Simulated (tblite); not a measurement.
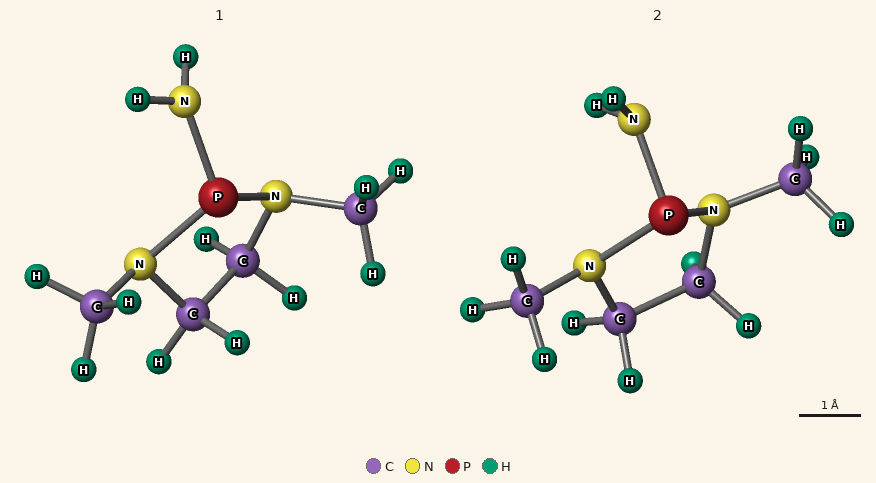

Two geometries of C4H12N3P, drawn at one scale. One is the start of a relaxation, the other its converged end. A ball-and-stick model, seen at a tilt.

Theory: GFN2-xTB geometry optimisation, gas phase in tblite 0.8.0. 

Which one is relaxed?

Structure 2 is the relaxed one. Over 176 geometry steps the energy falls by 147.4 kJ/mol. The largest move after the best rigid fit is that of an H atom, 1.32 Å. Largest moves by element: H 1.32 Å, C 0.56 Å, P 0.49 Å, N 0.39 Å. Some distances before and after: N–P 1.806 → 1.721 Å, N–P 1.752 → 1.687 Å, C–C 1.498 → 1.535 Å, C–H 1.122 → 1.089 Å. Bond angles that change, for instance: N–P–N 113.4° → 96.4°, C–N–P 96.7° → 111.0°, N–P–N 115.0° → 101.7°. Groups turn about C–N by about 50°, C–N by about 50°, C–C by about 45°.

Time and hardware: the GFN2-xTB geometry optimisation behind this (20 atoms in its input) took 2 s (wall time) on one thread of Arm Neoverse N1, with a peak memory of 0.18 GiB. The host was shared with other jobs, which can slow a run.
